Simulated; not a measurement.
**Run report: GaH2O, single-point calculation**

System: GaH2O, multiplicity 2.
Method: PBE/def2-TZVP, UKS.

The geometry was optimised with B3LYP/def2-SVP.

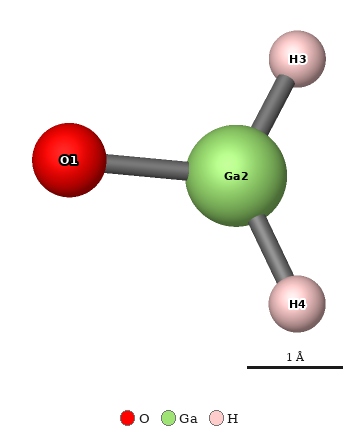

**Figure 1.** The input geometry (ball-and-stick view, seen at an oblique angle; atoms are numbered from 1 in the order of the input). Sticks mark near contacts. Bond lengths as drawn: Ga–H 1.56 Å and Ga–O 1.80 Å.

**Input file**
```yaml
basis:
  gaussian: {orbitals: def2-TZVP}
crystal:
  periodic: [false, false, false]
  atoms:
    - {symbol: O, position_ang: [-0.708491, -0.255424, 0.204739]}
    - {symbol: Ga, position_ang: [0.702464, -1.306323, 0.581577]}
    - {symbol: H, position_ang: [2.087689, -0.732946, 0.143636]}
    - {symbol: H, position_ang: [0.351838, -2.650306, 1.295848]}
magnetization: {spin_polarized: true, initial_magnetization: 1}
hamiltonian: {xc: pbe}
```

Launched with:
```bash
dft run in.yaml --threads 1 --pin off --max-ram 3480MiB --events-out events.jsonl --progress --plain --runs-dir runs
```

**What the program printed**
```
Functional definition: PBE
  name "PBE"
  parameter kappa = 0.804
  parameter beta = 0.06672455060314922
  exchange = pbe_x(kappa = kappa, mu = beta*pi^2/3)
  correlation = pbe_c(beta = beta)
607 factors; their error is unknown
mean field evaluation 1: about -54433.2374 eV, gradient 5.9e1 eV
mean field evaluation 2: about -54220.1720 eV, gradient 1.5e2 eV
mean field evaluation 4: about -54441.5594 eV, gradient 3.5e1 eV
mean field evaluation 8: about -54446.2905 eV, gradient 2.7e-1 eV
mean field evaluation 16: about -54446.2789 eV, gradient 1.3e-4 eV
mean field evaluation 32: about -54445.9469 eV, gradient 2.1e0 eV
mean field -54446.27889558 eV, -2000.8638443993 hartree, gradient 1.6e-5 eV, S^2 0.754725; 4 other end points of the search recorded, 0 dependent functions left out
reference -54446.27892947 eV, -2000.8638456448 hartree; 21, 20 occupied and 70, 71 virtual orbitals, 607 factors
Total energy: -54446.27892947 eV, -2000.8638456448 hartree
```

**Key numbers**

```csv
quantity,value
outcome,converged
total energy,−2000.863846 hartree
basis functions,91
⟨S²⟩,0.755
SCF solution under orbital rotations,stable
hardware,"1 thread of AMD EPYC (Zen 5), 64 GiB of memory available, shared host"
wall time,2.1 s
peak memory,0.16 GiB
```
